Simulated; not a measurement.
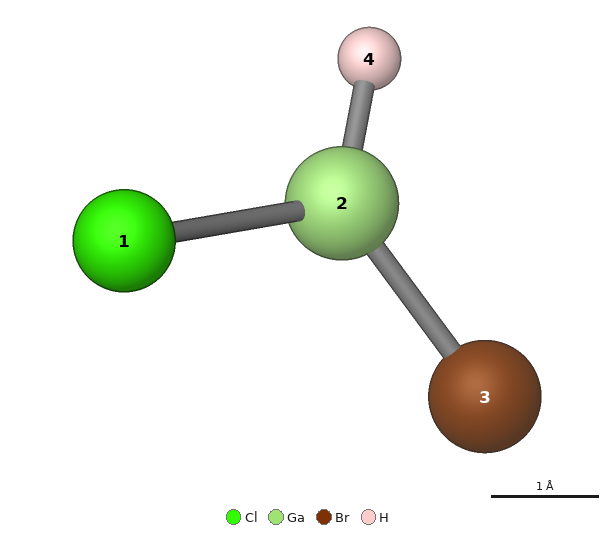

(Drawn from a calculation with the program.)

The view is orthographic, and the bar gives the scale. Geometry: moved along internal coordinates away from the minimum.

Reconstruct the coordinates (Å) as seen: x to the right, y up, z towards the viewer, origin at the mean of the atomic positions.

```xyz
4
BrClGaH
Cl  -1.93  -0.15   1.47
Ga   0.11   0.20  -0.16
Br   1.45  -1.61  -0.46
H    0.37   1.56  -0.86
```

Timing: the PBE-D4/def2-TZVPP run behind this (4 atoms in its input) took 0.95 s of wall time on 4 threads (processor not recorded). The program was a development build.
